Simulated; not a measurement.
**C2H10BFSi2 (SMILES BC[SiH]([SiH3])CF): density, localisation and related maps**

```xyz
16

B     2.2537    0.7963   -0.7329
C     1.1223    1.0224    0.2909
Si   -0.4625    0.1368   -0.3177
Si   -0.3267   -2.2170   -0.1694
C    -1.8934    0.7910    0.7762
F    -1.8910    2.1837    0.7400
H     2.3758    1.5241   -1.6899
H     3.0011   -0.1500   -0.6352
H     1.3223    0.6059    1.2927
H     0.7857    2.0703    0.3747
H    -0.7604    0.5275   -1.7278
H     0.0412   -2.6269    1.2200
H     0.7057   -2.7409   -1.1112
H    -1.6429   -2.8375   -0.5095
H    -2.8727    0.4264    0.4168
H    -1.7809    0.4651    1.8265
```

The calculation used RKS B3LYP/def2-SVP.

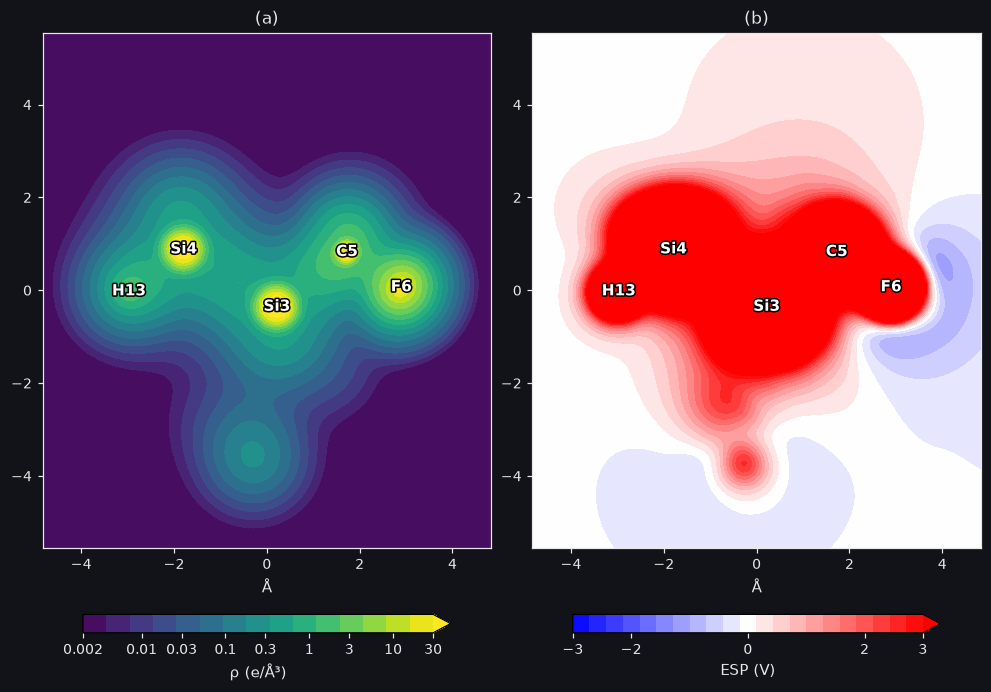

Figure 1. (a) total electron density; (b) molecular electrostatic potential on the plane of atoms Si3, C5 and F6.

Question: Describe what can be read from this map.

Answer: Atoms in the plane: Si, C, F and H. C–F (1.39 Å): ρ is about 2 e/Å³ halfway, with its minimum of 1.6 e/Å³ about 0.5 Å from C. C–Si (1.92 Å): the density is about 0.93 e/Å³ at the midpoint. Si–Si (2.36 Å): the density is about 0.64 e/Å³ at the midpoint. Si–H (1.49 Å): ρ at the midpoint is about 0.75 e/Å³. In this plane, outside the dense part of the molecule, the potential is most negative (−1.1 V) near F6.

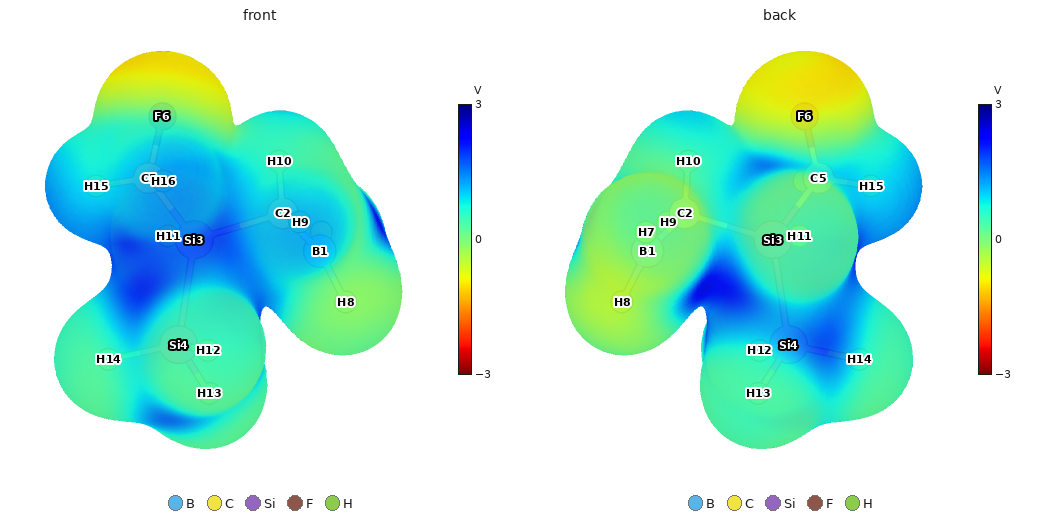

Figure 2. The electrostatic potential painted on the density surface at 0.004 e/bohr³, seen from the front and from behind; red is negative and blue positive.

Question: Where is the surface potential most negative and most positive?

Answer: The most negative region (about −1.0 V, or −23 kcal/mol for a unit charge) lies over F6, the most positive (about +2.3 V, or +53 kcal/mol for a unit charge) over B1 and Si3.

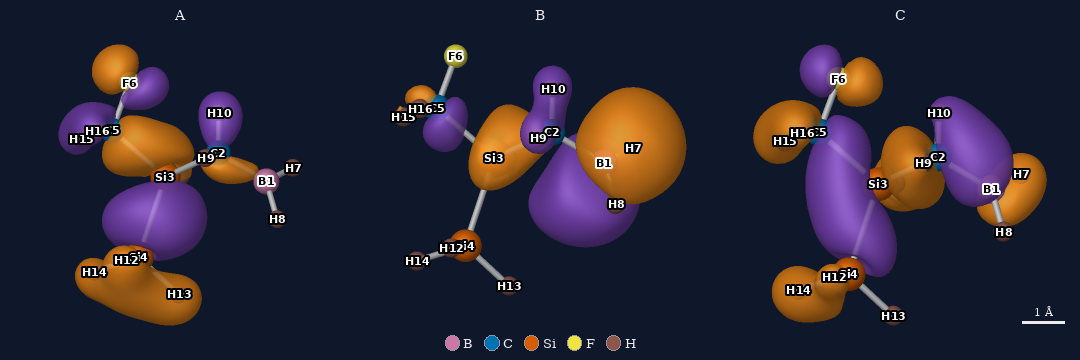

Figure 3. Three frontier orbitals at ±0.08 Å⁻³ᐟ² (orange and purple are the two phases), in no order.

Question: Order the three orbitals by energy and name them.

Answer: C is the HOMO−1 (−8.39 eV). It lies mainly on Si3 (about 20 %), C2 (about 20 %), C5 (about 15 %), B1 (about 10 %), Si4 (about 10 %) and F6 (about 10 %). A is the HOMO (−7.93 eV). By Hirshfeld shares it lies mainly on Si3 (about 25 %), Si4 (about 25 %), C5 (about 15 %) and F6 (about 15 %). B is the LUMO (−1.49 eV). Its weight (Hirshfeld) is mainly on B1 (about 55 %), Si3 (about 10 %), C2 (about 10 %), H8 (about 5 %) and H7 (about 5 %).

Question: What is the HOMO–LUMO gap?

Answer: 6.44 eV between the orbital energies.

Run time: the B3LYP/def2-SVP relaxation behind this (16 atoms in its input) took 44 s (wall time) on 2 threads of Intel Xeon Platinum 8375C (Ice Lake), with a peak memory of 0.43 GiB. Launch command: `dft run input.yaml --threads 2 --pin off --max-ram 3072MiB --backend cpu --events-out ev --progress --plain --runs-dir out`. The host was shared with other jobs. The program was a development build.
